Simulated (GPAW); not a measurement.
# Ta2CS2 MXene monolayer: work function by functional and basis

Aim: the work function of both faces of Ta2CS2 MXene monolayer, and its spread over functionals and bases.

Main program and level: GPAW 26.7.0; GPAW, PAW setups; layer in a repeated cell with vacuum, relaxation of atoms and in-plane cell, in the first sound run; inputs show where later runs differ.

## 1. The starting structure

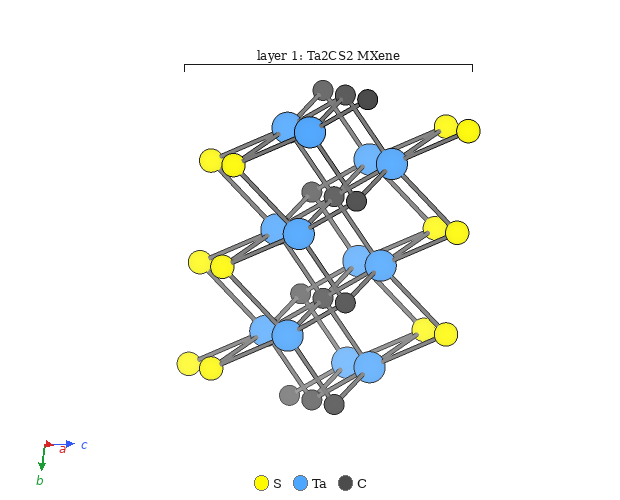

Start, viewed from the side, with the c axis across the page; sulfur yellow, tantalum blue, carbon dark grey. 2×3×1 cells are drawn. Some periodic images of atoms are drawn too.

The cell holds 5 atoms: 2 S, 2 Ta and 1 C. Its edges and angles: a = 3.226 Å, b = 3.226 Å, c = 24.116 Å, α = 90.0°, β = 90.0°, γ = 120.0°. Vacuum lies along c.

## 2. Relaxation

Forces are removed first; all later runs use this geometry.

run.py reads:

```python
import json
import numpy as np
from ase import Atoms
from ase.filters import FrechetCellFilter
from ase.optimize import BFGS
from gpaw import GPAW, PW

slab = Atoms(
    ['S', 'Ta', 'C', 'Ta', 'S'],
    positions=[
        [-0.00000, 1.86258, 9.00000],
        [1.61304, 0.93129, 10.78527],
        [0.00000, 0.00000, 12.05820],
        [-0.00000, 1.86258, 13.33112],
        [1.61304, 0.93129, 15.11640]],
    cell=[[3.22608, 0.0, 0.0], [-1.61304, 2.79387, 0.0], [0.0, 0.0, 24.1164]],
    pbc=[True, True, True])

slab.calc = GPAW(mode=PW(600), xc='PBE', kpts={'size': (12, 12, 1), 'gamma': True},
                 occupations={'name': 'fermi-dirac', 'width': 0.05}, nbands='160%',
                 convergence={'density': 1e-05}, maxiter=200,
                 symmetry={'tolerance': 1e-3}, txt='slab.txt')
result = {}
# The in-plane cell is free; stress needs a cell that repeats along all three vectors
path = []
opt = BFGS(FrechetCellFilter(slab, mask=[1, 1, 0, 0, 0, 1]), maxstep=0.2)
opt.attach(lambda: path.append((slab.get_potential_energy(), slab.positions.tolist(), slab.get_forces().tolist())))
result['relaxed'] = bool(opt.run(fmax=0.02, steps=45))
result['path'] = path
result['cell'] = slab.cell.tolist()
print('in-plane lattice', slab.cell.cellpar().round(4)[[0, 1, 5]])
energy = slab.get_potential_energy()
fermi = slab.calc.get_fermi_level()
v = slab.calc.get_electrostatic_potential().mean((0, 1)) - fermi
n = slab.calc.get_pseudo_density().mean((0, 1))
L = slab.cell[2, 2]
z = np.arange(len(v)) * L / len(v)
low, high = slab.positions[:, 2].min(), slab.positions[:, 2].max()
below, above = np.interp([low - 6.8, high + 6.8], z, v)
slopes = [np.interp(x, z, np.gradient(v, z)) for x in (low - 6.8, high + 6.8)]
eps = np.array([[slab.calc.get_eigenvalues(k, s) for k in range(len(slab.calc.get_ibz_k_points()))]
                for s in range(slab.calc.get_number_of_spins())]) - fermi
top, bottom = eps[eps < 0].max(), eps[eps > 0].min()
dipole = slab.get_dipole_moment()[2]
print(f'energy {energy:.4f} eV, Fermi level {fermi:.4f} eV, dipole {dipole:.5f} e A')
print(f'potential 6.8 A off the faces, from the Fermi level: lower {below:.4f} eV, upper {above:.4f} eV')
print(f'slope of the potential there: lower {slopes[0]:.5f}, upper {slopes[1]:.5f} eV/A')
print(f'nearest levels on the mesh: {top:.4f} and {bottom:.4f} eV')
print('magnetic moment', round(slab.get_magnetic_moment(), 3))
result.update(energy=energy, fermi=fermi, dipole=dipole, below=below, above=above, slopes=slopes, edges=[top, bottom],
              z=z.tolist(), v=v.tolist(), n=n.tolist(), positions=slab.positions.tolist(),
              forces=slab.get_forces(apply_constraint=False).tolist(), moments=slab.get_magnetic_moments().tolist())
json.dump(result, open('result.json', 'w'))
```

Started as:

```console
OMP_NUM_THREADS=1 OPENBLAS_NUM_THREADS=1 python run.py
```

Log:

```text
Step          Energy          fmax
BFGS:    0      -41.426828        1.796062
BFGS:    1      -41.511925        1.498123
BFGS:    2      -41.719034        1.392886
BFGS:    3      -41.763963        0.919194
BFGS:    4      -41.827154        0.528895
BFGS:    5      -41.836462        0.446386
BFGS:    6      -41.866967        0.073509
BFGS:    7      -41.867356        0.012611
in-plane lattice [  3.2885   3.2885 120.    ]
energy -41.8593 eV, Fermi level -0.1513 eV, dipole -0.00010 e A
potential 6.8 A off the faces, from the Fermi level: lower 5.3838 eV, upper 5.3840 eV
slope of the potential there: lower -0.00003, upper -0.00008 eV/A
nearest levels on the mesh: -0.0010 and 0.0016 eV
magnetic moment 0.0
```

It took 12 min on 1 thread of Arm Neoverse V2, shared host; peak memory 0.48 GiB.

Numbers from this step:

| Item | Value |
| --- | --- |
| dipole along the normal | -1.00e-4 e·Å |
| levels nearest the Fermi level on the mesh | -0.001017, 0.001627 eV from the Fermi level |

The electrostatic potential energy of an electron (without an applied field's), less the Fermi level, planar mean oscillates, so the rows of the table below give means over windows of 1.72 Å about each position, cut where the curve ends. Its maxima inside the range that stand out by 2 % of the span (Å: eV): 9.9: -5.65, 11.6: -9.30, 12.5: -9.30, 14.2: -5.65. Its minima: 9.2: -17.3, 10.9: -22.0, 12.1: -12.3, 13.3: -22.0, 14.9: -17.3.

Table of electrostatic potential energy of an electron (without an applied field's), less the Fermi level, planar mean by z; means over each step:

| z (Å) | electrostatic potential energy of an electron (without an applied field's), less the Fermi level, planar mean (eV) |
| --- | --- |
| 0.86 | 5.38 |
| 2.58 | 5.38 |
| 4.30 | 5.38 |
| 6.02 | 5.38 |
| 7.74 | 4.26 |
| 9.46 | -9.55 |
| 11.18 | -15.1 |
| 12.90 | -15.1 |
| 14.62 | -9.77 |
| 16.34 | 4.13 |
| 18.06 | 5.38 |
| 19.78 | 5.38 |
| 21.50 | 5.38 |
| 23.22 | 5.38 |

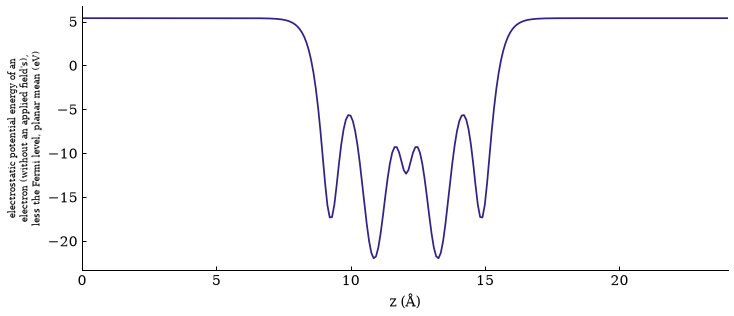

Electrostatic potential energy of an electron (without an applied field's), less the Fermi level, planar mean, plotted against z.

Pseudo valence density, planar mean against z:

```csv
z (Å),"pseudo valence density, planar mean (e/Å³)"
6,9.1e-5
7,0.00213
8,0.0535
9,0.389
10,0.436
11,1.18
12,0.557
13,1.03
14,0.453
15,0.376
16,0.0753
17,0.00310
18,1.3e-4
19,6.0e-6
```

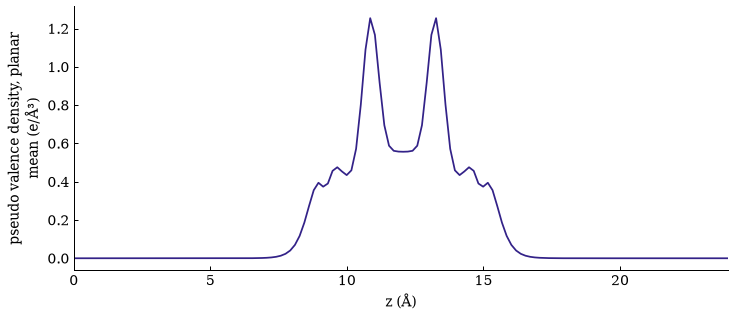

Pseudo valence density, planar mean against z.

The relaxation lowered the energy of the cell by 0.441 eV (energies extrapolated to zero smearing; the optimiser's log prints free energies). The largest force left on a free atom is 0.013 eV/Å.

## 3. Plane waves, PBE

With the geometry fixed, the planar mean of the potential gives the vacuum level on each side.

This step: GPAW, PAW setups; slab in vacuum (GPAW 26.7.0).

The cell differs from the one that the last finished run ended in (c 24.116 → 23.625 Å).

run.py, as its differences from that of step 2:

```diff
@@ -3,4 +3,2 @@
 from ase import Atoms
-from ase.filters import FrechetCellFilter
-from ase.optimize import BFGS
 from gpaw import GPAW, PW
@@ -10,23 +8,16 @@
     positions=[
-        [-0.00000, 1.86258, 9.00000],
-        [1.61304, 0.93129, 10.78527],
-        [0.00000, 0.00000, 12.05820],
-        [-0.00000, 1.86258, 13.33112],
-        [1.61304, 0.93129, 15.11640]],
-    cell=[[3.22608, 0.0, 0.0], [-1.61304, 2.79387, 0.0], [0.0, 0.0, 24.1164]],
-    pbc=[True, True, True])
+        [-0.00000, 1.89863, 9.00000],
+        [1.64426, 0.94931, 10.62508],
+        [0.00000, 0.00000, 11.81252],
+        [-0.00000, 1.89863, 12.99995],
+        [1.64426, 0.94931, 14.62504]],
+    cell=[[3.28852, -0.0, 0.0], [-1.64426, 2.84794, 0.0], [0.0, 0.0, 23.625]],
+    pbc=[True, True, False])
 
-slab.calc = GPAW(mode=PW(600), xc='PBE', kpts={'size': (12, 12, 1), 'gamma': True},
+slab.calc = GPAW(mode=PW(500), xc='PBE', kpts={'size': (12, 12, 1), 'gamma': True},
                  occupations={'name': 'fermi-dirac', 'width': 0.05}, nbands='160%',
                  convergence={'density': 1e-05}, maxiter=200,
+                 poissonsolver={'dipolelayer': 'xy'},
                  symmetry={'tolerance': 1e-3}, txt='slab.txt')
 result = {}
-# The in-plane cell is free; stress needs a cell that repeats along all three vectors
-path = []
-opt = BFGS(FrechetCellFilter(slab, mask=[1, 1, 0, 0, 0, 1]), maxstep=0.2)
-opt.attach(lambda: path.append((slab.get_potential_energy(), slab.positions.tolist(), slab.get_forces().tolist())))
-result['relaxed'] = bool(opt.run(fmax=0.02, steps=45))
-result['path'] = path
-result['cell'] = slab.cell.tolist()
-print('in-plane lattice', slab.cell.cellpar().round(4)[[0, 1, 5]])
 energy = slab.get_potential_energy()
```

Log:

```text
energy -41.8445 eV, Fermi level -0.0430 eV, dipole 0.00053 e A
potential 6.8 A off the faces, from the Fermi level: lower 5.3901 eV, upper 5.3794 eV
slope of the potential there: lower 0.00001, upper -0.00001 eV/A
nearest levels on the mesh: -0.0010 and 0.0016 eV
magnetic moment 0.0
```

Elapsed: 1.7 min, on 1 thread; peak memory 0.28 GiB.

This step gave:

```yaml
dipole_along_the_normal: 5.33e-4 e·Å
levels_nearest_the_fermi_level_on_the_mesh: -0.001004, 0.001588 eV from the Fermi level
upper_work_function: 5.379 eV
lower_work_function: 5.390 eV
```

The electrostatic potential energy of an electron (without an applied field's), less the Fermi level, planar mean oscillates, so the rows of the table below give means over windows of 1.7 Å about each position, cut where the curve ends. Its maxima inside the range that stand out by 2 % of the span (Å: eV): 9.7: -5.67, 11.4: -9.23, 12.2: -9.23, 13.9: -5.68. Its minima: 9.0: -17.4, 10.6: -21.9, 11.8: -12.3, 13.0: -21.9, 14.6: -17.4.

Table of electrostatic potential energy of an electron (without an applied field's), less the Fermi level, planar mean by z; means over each step:

```
z (Å)  electrostatic potential energy of an electron (without an applied field's), less the Fermi level, planar mean (eV)
 0.85                                                                                                                5.39
 2.55                                                                                                                5.39
 4.25                                                                                                                5.39
 5.95                                                                                                                5.38
 7.65                                                                                                                3.62
 9.35                                                                                                               -10.4
11.05                                                                                                               -15.1
12.75                                                                                                               -15.0
14.45                                                                                                               -9.38
16.15                                                                                                                4.35
17.85                                                                                                                5.37
19.55                                                                                                                5.38
21.25                                                                                                                5.38
22.95                                                                                                                5.38
```

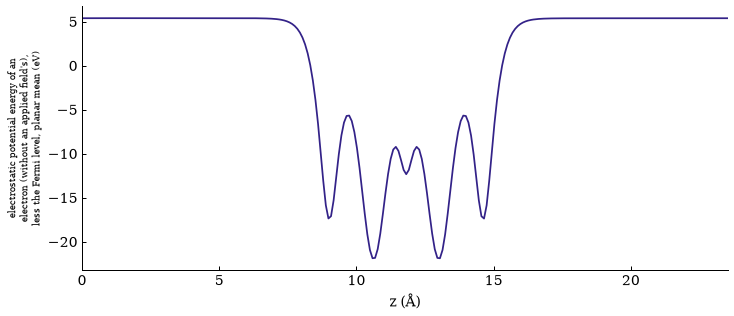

Electrostatic potential energy of an electron (without an applied field's), less the Fermi level, planar mean, plotted against z.

The pseudo valence density, planar mean by z:

```
z (Å)  pseudo valence density, planar mean (e/Å³)
    5                                      9.2e-6
    6                                      2.0e-4
    7                                     0.00456
    8                                       0.112
    9                                       0.388
   10                                       0.504
   11                                       0.854
   12                                       0.558
   13                                        1.23
   14                                       0.446
   15                                       0.375
   16                                      0.0357
   17                                     0.00138
   18                                      6.2e-5
```

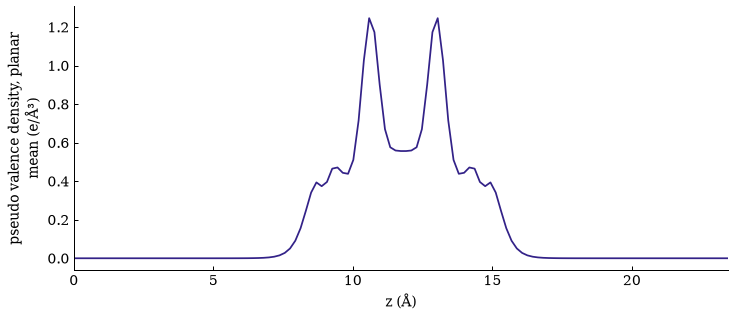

Pseudo valence density, planar mean against z.

The potential is flat to 7.7e-6 eV/Å where it is read, so the vacuum is wide enough.

## 4. Self-consistent run: xc = "LDA"

The same geometry under LDA, to see how far the functional moves the levels against the vacuum.

run.py, as its differences from that of step 3:

```diff
@@ -16,3 +16,3 @@
 
-slab.calc = GPAW(mode=PW(500), xc='PBE', kpts={'size': (12, 12, 1), 'gamma': True},
+slab.calc = GPAW(mode=PW(500), xc='LDA', kpts={'size': (12, 12, 1), 'gamma': True},
                  occupations={'name': 'fermi-dirac', 'width': 0.05}, nbands='160%',
```

Log:

```text
energy -46.2408 eV, Fermi level -0.3072 eV, dipole 0.00053 e A
potential 6.8 A off the faces, from the Fermi level: lower 5.6347 eV, upper 5.6241 eV
slope of the potential there: lower 0.00001, upper -0.00001 eV/A
nearest levels on the mesh: -0.0068 and 0.0191 eV
magnetic moment 0.0
```

Run time: 100 s. Hardware: 1 thread; peak memory 0.28 GiB.

Numbers from this step:

```
dipole along the normal                    : 5.34e-4 e·Å
levels nearest the Fermi level on the mesh : -0.006806, 0.01912 eV from the Fermi level
upper work function                        : 5.624 eV
lower work function                        : 5.635 eV
```

The electrostatic potential energy of an electron (without an applied field's), less the Fermi level, planar mean oscillates, so the rows of the table below give means over windows of 1.7 Å about each position, cut where the curve ends. Its maxima inside the range that stand out by 2 % of the span (Å: eV): 9.7: -5.36, 11.4: -8.87, 12.2: -8.87, 13.9: -5.36. Its minima: 9.0: -17.1, 10.6: -21.5, 11.8: -12.0, 13.0: -21.5, 14.6: -17.1.

Electrostatic potential energy of an electron (without an applied field's), less the Fermi level, planar mean against z; means over each step:

```csv
z (Å),"electrostatic potential energy of an electron (without an applied field's), less the Fermi level, planar mean (eV)"
0.85,5.63
2.55,5.63
4.25,5.63
5.95,5.63
7.65,3.84
9.35,-10.1
11.05,-14.7
12.75,-14.7
14.45,-9.12
16.15,4.58
17.85,5.62
19.55,5.62
21.25,5.62
22.95,5.62
```

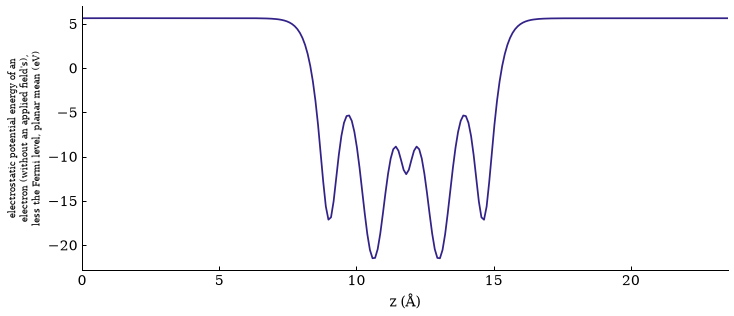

Electrostatic potential energy of an electron (without an applied field's), less the Fermi level, planar mean, plotted against z.

The pseudo valence density, planar mean by z:

```csv
z (Å),"pseudo valence density, planar mean (e/Å³)"
4,0
6,1.9e-4
8,0.112
10,0.506
12,0.557
14,0.445
16,0.0363
18,5.9e-5
```

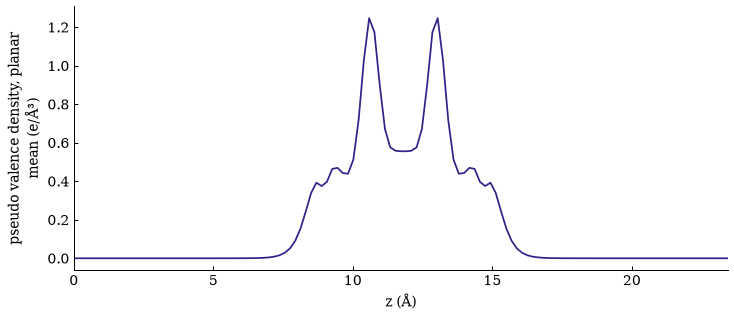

Pseudo valence density, planar mean, plotted against z.

Force by atom:

```csv
atom,x (eV/Å),y (eV/Å),z (eV/Å),size
S1,0.000,0.000,0.634,0.634
Ta2,0.000,0.000,0.241,0.241
C3,0.000,0.000,0.000,0.000
Ta4,0.000,0.000,-0.241,0.241
S5,0.000,0.000,-0.634,0.634
```

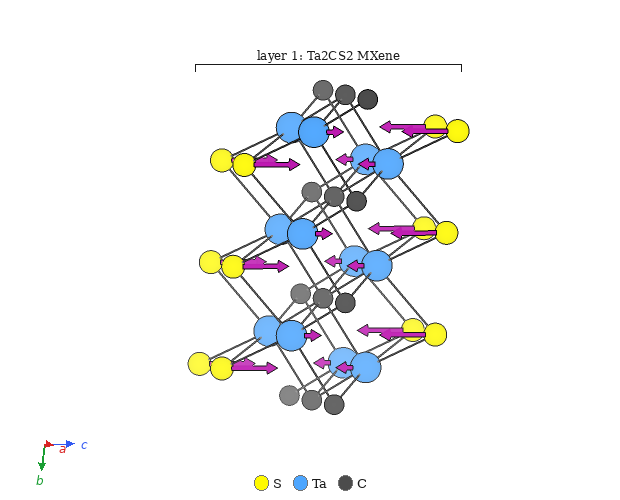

Force as arrows, the longest 0.634 eV/Å. 2×3×1 cells are drawn. Some periodic images of atoms are drawn too.

The upper face's work function is 5.624 eV, against 5.379 eV in the first plane-wave PBE run at this geometry.

## 5. Self-consistent run: xc = "RPBE"

The same geometry under RPBE, to see how far the functional moves the levels against the vacuum.

run.py, as its differences from that of step 4:

```diff
@@ -16,3 +16,3 @@
 
-slab.calc = GPAW(mode=PW(500), xc='LDA', kpts={'size': (12, 12, 1), 'gamma': True},
+slab.calc = GPAW(mode=PW(500), xc='RPBE', kpts={'size': (12, 12, 1), 'gamma': True},
                  occupations={'name': 'fermi-dirac', 'width': 0.05}, nbands='160%',
```

Log:

```text
energy -39.7475 eV, Fermi level 0.0523 eV, dipole 0.00053 e A
potential 6.8 A off the faces, from the Fermi level: lower 5.2962 eV, upper 5.2856 eV
slope of the potential there: lower 0.00001, upper -0.00001 eV/A
nearest levels on the mesh: -0.0042 and 0.0018 eV
magnetic moment 0.0
```

Wall time 1.7 min (1 thread); peak memory 0.28 GiB.

This step gave:

```yaml
dipole_along_the_normal: 5.33e-4 e·Å
levels_nearest_the_fermi_level_on_the_mesh: -0.004187, 0.001757 eV from the Fermi level
upper_work_function: 5.286 eV
lower_work_function: 5.296 eV
```

The electrostatic potential energy of an electron (without an applied field's), less the Fermi level, planar mean oscillates, so the rows of the table below give means over windows of 1.7 Å about each position, cut where the curve ends. Its maxima inside the range that stand out by 2 % of the span (Å: eV): 9.7: -5.77, 11.4: -9.34, 12.2: -9.34, 13.9: -5.77. Its minima: 9.0: -17.5, 10.6: -22.0, 11.8: -12.5, 13.0: -22.0, 14.6: -17.5.

Table of electrostatic potential energy of an electron (without an applied field's), less the Fermi level, planar mean by z; means over each step:

```
z (Å)  electrostatic potential energy of an electron (without an applied field's), less the Fermi level, planar mean (eV)
 0.85                                                                                                                5.30
 2.55                                                                                                                5.30
 4.25                                                                                                                5.30
 5.95                                                                                                                5.29
 7.65                                                                                                                3.52
 9.35                                                                                                               -10.5
11.05                                                                                                               -15.2
12.75                                                                                                               -15.1
14.45                                                                                                               -9.47
16.15                                                                                                                4.25
17.85                                                                                                                5.28
19.55                                                                                                                5.29
21.25                                                                                                                5.29
22.95                                                                                                                5.29
```

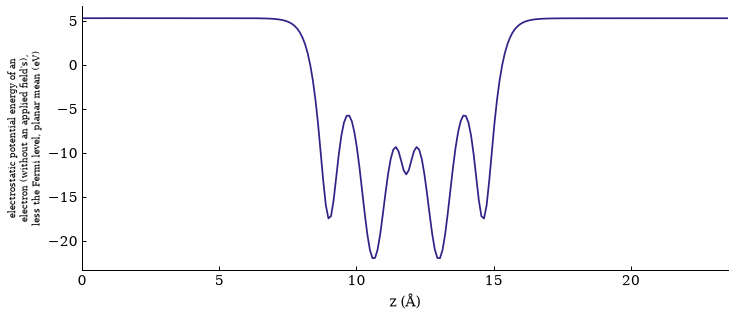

Electrostatic potential energy of an electron (without an applied field's), less the Fermi level, planar mean, plotted against z.

The upper face's work function is 5.286 eV, against 5.379 eV in the first plane-wave PBE run at this geometry.

[end of part 1 of 2]

[Logs are printed without paths, hosts, clocks, repeated set-up lines and the standing remarks that a program may print on its own settings, such as how far it seeks lower states.]

[Hosts, paths, dates, database ids (printed as entryN), source tags and the programs' standing remarks are cut or masked in the printed files.]
